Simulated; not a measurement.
# Ligand exchange: BBrF2 + SiH2(SiH3)Br → BHF2 + SiH(SiH3)Br2

Species: BBrF2 `FB(F)Br`, singlet; SiH2(SiH3)Br, singlet; BHF2 `FBF`, singlet; SiH(SiH3)Br2, singlet. The partners trade Br for H: B–Br and Si–H bonds give way to B–H and Si–Br.

Shapes, held fixed at every level: PBE0-D4/def2-TZVP. Programs: an electronic-structure code. The zero-point and thermal change to 298 K, harmonic and unscaled (PBE0-D4/def2-TZVP), is +4.1 kJ/mol.

```
               level                    kind  ΔH(298 K) (kJ/mol)  less CCSD(T)/def2-TZVPP core time (sum over the molecules)
         HF/def2-SVP            Hartree–Fock               -19.6                     +6.7                                  –
r2SCAN-D4/def2-TZVPP                meta-GGA               -25.9                     +0.4                               47 s
  wB97X-V/def2-TZVPP  range-separated hybrid               -28.0                     -1.7                               87 s
   B2PLYP/def2-TZVPP           double hybrid               -28.8                     -2.5                               58 s
    CCSD(T)/def2-SVP   coupled cluster or CI               -14.5                    +11.8                               56 s
       CCSD/def2-SVP   coupled cluster or CI               -15.0                    +11.3                                  –
  CCSD(T)/def2-TZVPP   coupled cluster or CI               -26.3                      0.0                             15 min
```

The highest level, CCSD(T)/def2-TZVPP, gives ΔH(298 K) = -26.3 kJ/mol; the levels span -28.8 to -14.5. The column of differences is taken from that level and isn't an error. No measured value is set beside it here. Relativity is left out for Br. Outer-core shells of Br are correlated in most correlated rows, in sets that cover them unevenly. Core time is wall time times threads, on shared x86 and Arm servers, and rough.

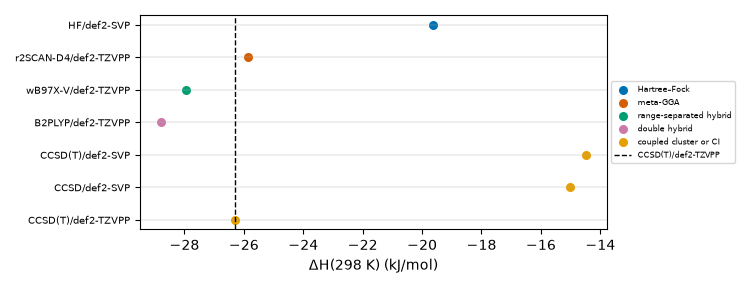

The values of the table, level by level.

Run times: 24 timed runs behind this (inputs of 4 to 8 atoms) took 0.4 s to 3.1 min of wall time each (median 6.5 s), on 2 to 4 threads of Arm Neoverse N1 or Intel Xeon Platinum 8259CL (where recorded). For example: CCSD(T)/def2-SVP single point (4 runs), 0.4 to 10 s each; r2SCAN-D4/def2-TZVPP single point (4 runs), 1.6 to 5.5 s each; CCSD(T)/def2-TZVPP single point (4 runs), 4.1 s to 2.7 min each; PBE0-D4/def2-TZVP vibrational analysis (4 runs), 14 s to 3.1 min each. The times give a sense of scale, and aren't a controlled comparison. Some hosts were shared, and the program was a development build.
